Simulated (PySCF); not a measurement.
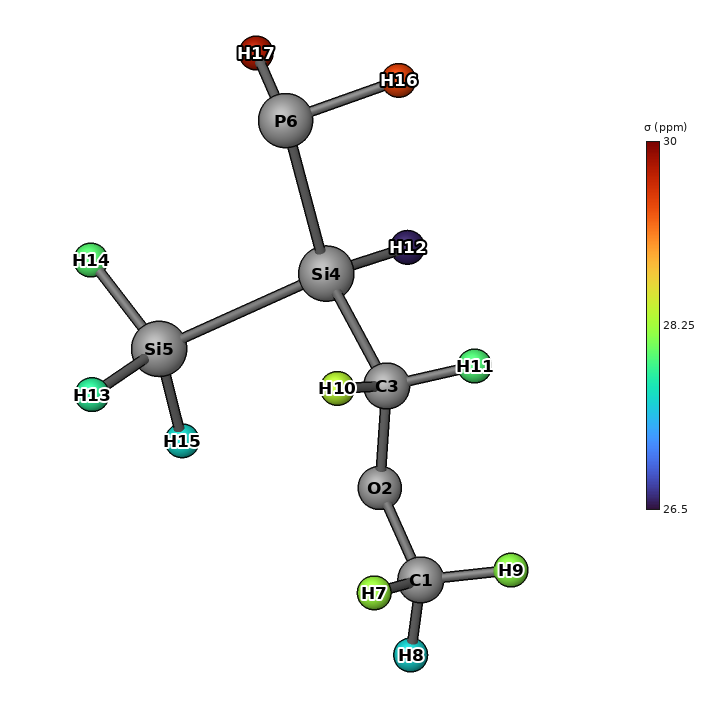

Atoms are coloured by their isotropic NMR shieldings (H only, the others grey). The geometry was computed by an optimisation with PBE0-D3(BJ)/def2-SVP. No frequency run is at hand to confirm it as a minimum. Properties computed with GIAO PBE0/pcSseg-1 NMR shielding, non-relativistic, gas phase (PySCF 2.14.0).

Q: Which H atom is the most shielded (lowest chemical shift)?

A: H17 (29.73 ppm).

Q: Which H atom is the least shielded (highest chemical shift)?

A: H12 (26.59 ppm).

Q: How wide is the range of H shifts?

A: 3.14 ppm.

Give the isotropic NMR shieldings of the H atoms atom by atom.

```
atom  σ (ppm)
  H7    28.23
  H8    27.54
  H9    28.16
 H10    28.37
 H11    27.95
 H12    26.59
 H13    27.81
 H14    27.98
 H15    27.56
 H16    29.44
 H17    29.73
```

The PBE0/pcSseg-1 NMR shielding run behind this (17 atoms in its input) needed 22 s (wall time) on one thread (processor not recorded).
